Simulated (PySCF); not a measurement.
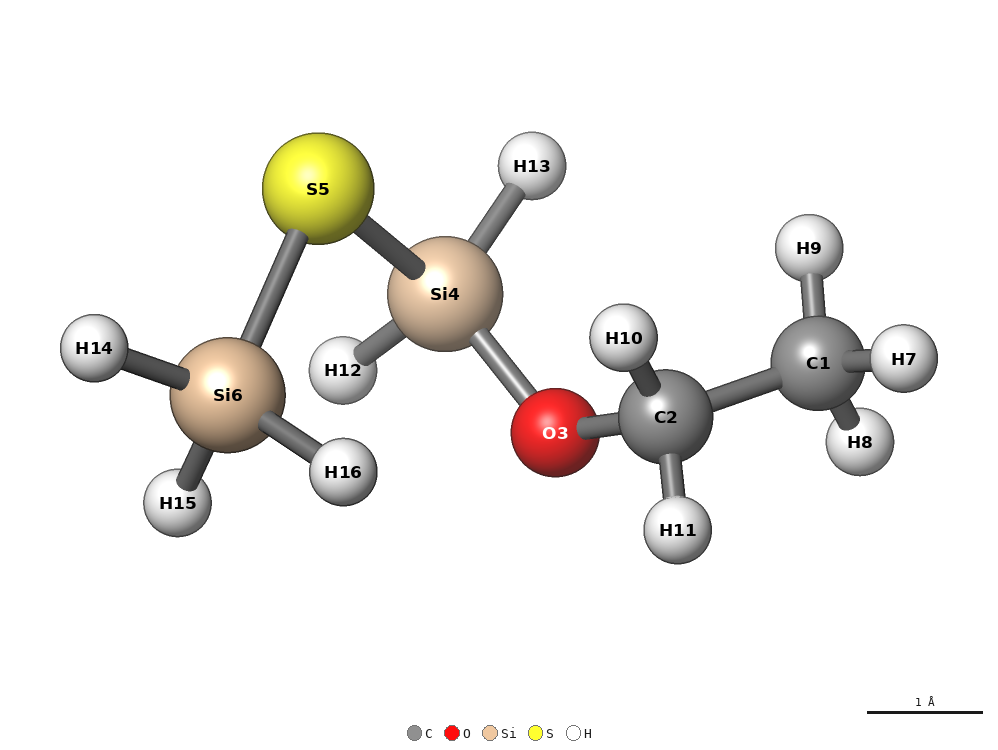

Orthographic view with a scale bar. Computed geometry: PBE0-D3(BJ)/def2-SVP optimisation. No frequency run is at hand to confirm it as a minimum.

Reconstruct the coordinates (Å) as seen: x to the right, y up, z towards the viewer, origin at the mean of the atomic positions.

```xyz
16
C2H10OSSi2
C    2.57   0.03  -0.24
C    1.23  -0.44   0.30
O    0.27  -0.58  -0.72
Si  -0.70   0.63  -1.32
S   -1.80   1.56   0.28
Si  -2.60  -0.25   1.15
H    3.31   0.07   0.57
H    2.93  -0.66  -1.02
H    2.49   1.04  -0.68
H    0.86   0.25   1.08
H    1.34  -1.43   0.77
H   -1.59  -0.03  -2.30
H    0.07   1.76  -1.94
H   -3.76   0.16   1.98
H   -3.04  -1.19   0.08
H   -1.59  -0.92   2.02
```

The PBE0-D3(BJ)/def2-SVP geometry optimisation behind this (16 atoms in its input) took 6.9 min (wall time) on one thread (processor not recorded).
